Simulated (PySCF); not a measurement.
# C4H5Cl, SMILES `ClC=C1CC1`: electronic structure

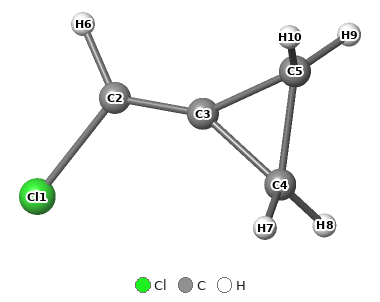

The molecule, with its atoms numbered as below. No frequency check shows the geometry to be a minimum.

Cartesian coordinates (Å):

```
Cl1     -1.8987   -0.1970    0.0000
C2      -0.4570    0.7710   -0.0000
C3       0.7363    0.2411   -0.0001
C4       1.5865   -0.9507    0.0000
C5       2.1888    0.4381    0.0001
H6      -0.6538    1.8313    0.0001
H7       1.6451   -1.5400    0.9040
H8       1.6449   -1.5401   -0.9040
H9       2.6568    0.8000   -0.9046
H10      2.6570    0.8001    0.9040
```

Part 1: Bonding charge

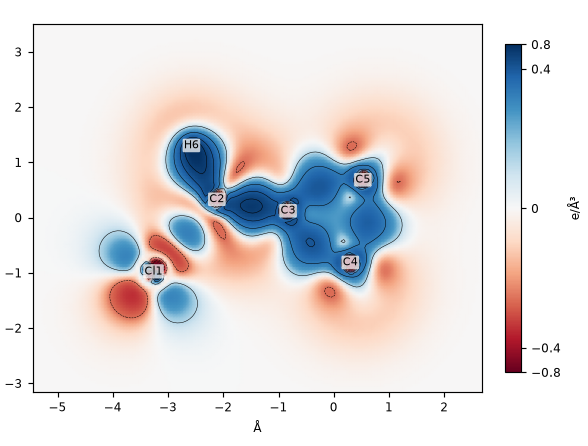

Deformation density (molecule less spherical, spin-averaged free atoms) in the plane of Cl1, C2, C3, C4, C5 and H6; colour scale in e/Å³, logarithmic beyond ±0.1; blue: gain, red: loss.

Level of theory: TPSS/6-31+G* (PySCF), at a geometry from GFN2-xTB.

**How much density has each bond in this plane gained at its critical point, relative to the free atoms?**

C2–H6: +0.70 e/Å³ at the bond critical point (bond length 1.08 Å). C2–C3: +0.67 e/Å³ at the bond critical point (bond length 1.31 Å). C3–C4: +0.37 e/Å³ at the bond critical point (bond length 1.46 Å). C3–C5: +0.35 e/Å³ at the bond critical point (bond length 1.47 Å). C4–C5: +0.31 e/Å³ at the bond critical point (bond length 1.51 Å). Cl1–C2: +0.17 e/Å³ at the bond critical point (bond length 1.74 Å). In all, 2.1 electrons gather in the regions of gain relative to the promolecule.

**Where do the Hirshfeld charges lie?**

The highest Hirshfeld charge is on H6 (+0.06 e), the lowest on Cl1 (−0.06 e).

Part 2: Bond critical points

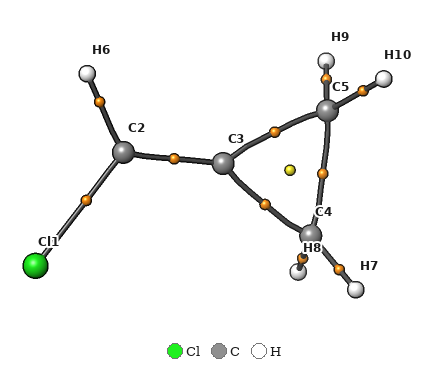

Molecular graph of the electron density (QTAIM): bond paths, bond critical points (orange), ring points (yellow, if any); weak paths are dashed.

**How many critical points of each kind are there, and does the count close?**

10 nuclei, 10 bond, 1 ring and 0 cage critical points: 10 − 10 + 1 − 0 = 1, as the Poincaré–Hopf relation requires.

**Tabulate density, Laplacian, ellipticity and energy density at the bond critical points (atomic units).**

| bond | length (Å) | ρ (a.u.) | ∇²ρ (a.u.) | ε | H (a.u.) |
| --- | --- | --- | --- | --- | --- |
| C2–C3 | 1.306 | 0.352 | −1.03 | 0.41 | −0.415 |
| C2–H6 | 1.078 | 0.284 | −1.03 | 0.04 | −0.292 |
| C5–H10 (2 alike) | 1.080 | 0.278 | −0.96 | 0.02 | −0.278 |
| C4–H7 (2 alike) | 1.081 | 0.278 | −0.95 | 0.02 | −0.278 |
| C3–C4 | 1.464 | 0.257 | −0.50 | 0.33 | −0.223 |
| C3–C5 | 1.466 | 0.254 | −0.49 | 0.35 | −0.220 |
| C4–C5 | 1.514 | 0.235 | −0.40 | 0.52 | −0.187 |
| Cl1–C2 | 1.737 | 0.197 | −0.27 | 0.06 | −0.139 |

**What kind of interaction is C3–C5?**

Shared-shell (covalent): ρ = 0.254, ∇²ρ = −0.49, H = −0.220 a.u. Its ellipticity of 0.35 shows that the density isn't cylindrical about the bond.

Part 3: Local ionisation energy

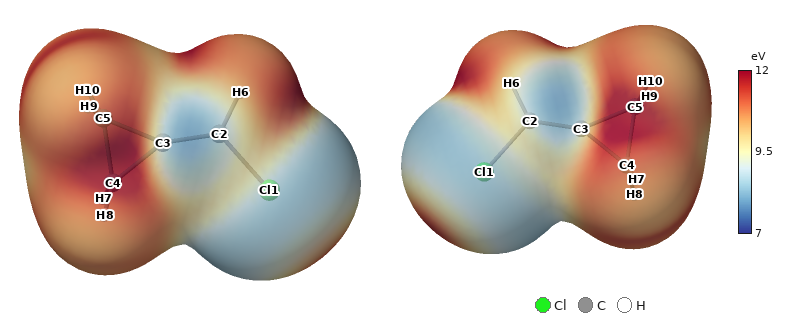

Average local ionisation energy on the surface of electron density 0.001 a.u. (back view left, front view right).

**Locate the minima of the map.**

The lowest value is 7.9 eV, off the C2–C3 bond (2.1 to 2.2 Å from its atoms), and at like points elsewhere. Further minima include 8.3 eV, 2.1 Å from Cl1, and at like points elsewhere; 8.3 eV, 2.1 Å from Cl1; 10.0 eV, off the C4–C5 bond (2.1 Å from its atoms). For comparison, the highest occupied orbital lies at −6.0 eV.

**What volume does the surface enclose, and what is the dipole moment?**

About 114 Å³; the dipole moment is 2.1 D.

Part 4: In an electric field

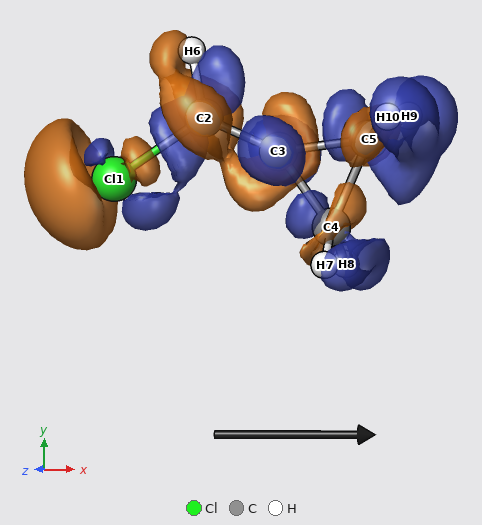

Change of the electron density in a uniform field of 0.51 V/Å along +x (arrow), surfaces at ±0.006 e/Å³ (orange: gain, blue: loss).

Computed with PySCF, r2SCAN/def2-TZVP, geometry: GFN2-xTB. A basis without diffuse functions makes polarisabilities too small.

The field was applied in both directions; the picture shows the one opposite to the script's first.

**How large is the response?**

The induced dipole is 2.15 D (along the field); α along this axis, from the fields in both directions, is 85 bohr³ (12.7 Å³).

Part 5: Magnetic shielding

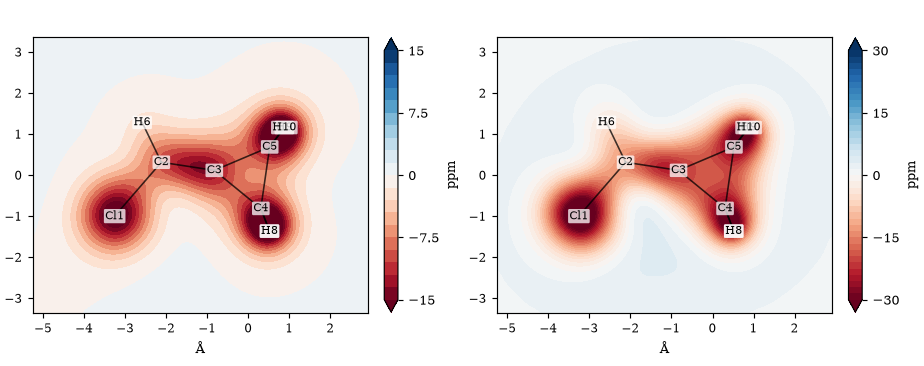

Isotropic NICS 1.0 Å above the plane of the 3-membered ring C3/C4/C5 (left) and NICSzz (the component normal to the ring) 1.0 Å above the plane of the same ring (right); GIAO shieldings; atoms are projected onto the map; negative values mean shielding.

Computed with PySCF, B3LYP/def2-SVP, geometry: GFN2-xTB.

**What does the map say about the ring?**

It is shielded above its centre; in a three-membered ring σ bonds weigh heavily, so the values alone don't measure π aromaticity: NICS(0) = −32.9, NICS(1) = −7.3, NICS(1)zz = −18.5 ppm.

The PySCF runs shown took 14 s, 74 s and 11 s on 1 thread of Intel(R) Xeon(R) 6975P-C (Granite Rapids), on a shared host.
